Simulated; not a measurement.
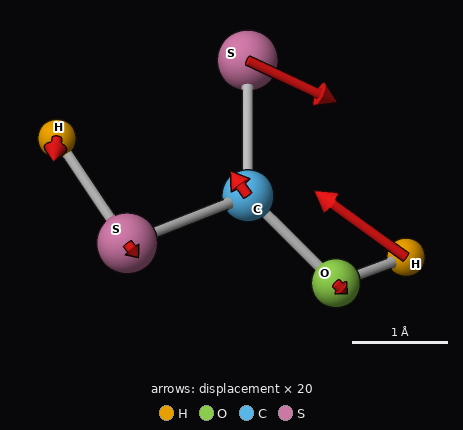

A relaxation of CH$_{2}$OS$_{2}$. The starting structure is drawn; red arrows show the displacements, magnified 20 times. The two geometries are superimposed by the best rigid fit.

The picture is a ball-and-stick view, seen at a tilt.



The calculation used an electronic-structure code, RKS PBE0-D4/def2-TZVP. (force threshold 0.005 eV/Å; at most 200 steps)

What did the optimiser do to the structure, and how much energy did it gain?

Answer. The atom that moves furthest after the best rigid fit is an H atom (0.062 Å). Largest moves by element: H 0.062 Å, S 0.056 Å, C 0.017 Å, O 0.009 Å. Some distances before and after: H–O 1.006 → 0.969 Å, C–O 1.306 → 1.332 Å, C–S 1.650 → 1.628 Å. Among the angles between lasting bonds that change: H–O–C 110.3° → 106.7°, S–C–S 124.1° → 127.3°, O–C–S 126.4° → 124.2°. The energy falls by 6.53 kJ/mol in 6 geometry steps. The largest force component goes from 1.5 to 0.0046 eV/Å. The run took 13 s on 4 threads of Arm Neoverse V1, on a shared host.
